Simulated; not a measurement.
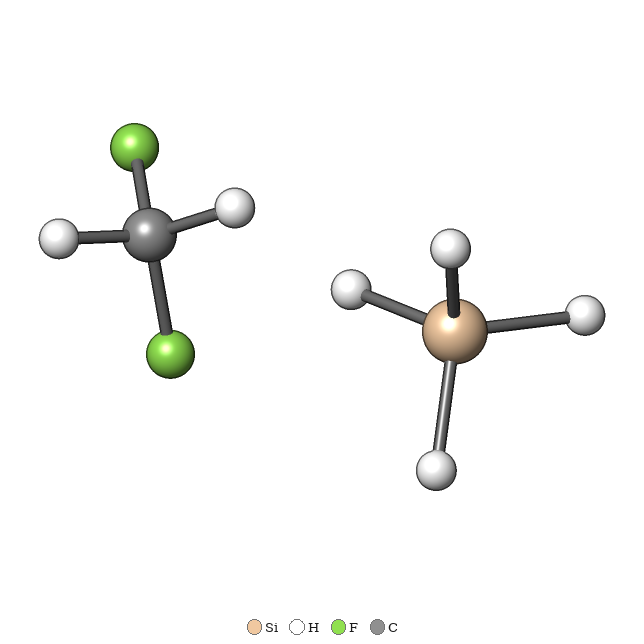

Harmonic vibrations computed with RKS PBE0-D4/def2-TZVP at a stationary point of the same level.

Is this a minimum or a saddle point?

A minimum: no imaginary frequency, and the lowest mode lies at 28 cm⁻¹.

List the wavenumbers.

24 modes: 28, 39, 55, 64, 101, 142, 536, 904, 907, 909, 967, 970, 1119, 1143, 1187, 1276, 1459, 1528, 2231, 2235, 2247, 2256, 3061, 3132 cm⁻¹.

The PBE0-D4/def2-TZVP vibrational analysis behind this (10 atoms in its input) took 2.1 min on 4 threads of Arm Neoverse N1. The host was shared, so the time is rough. The program was a development build.
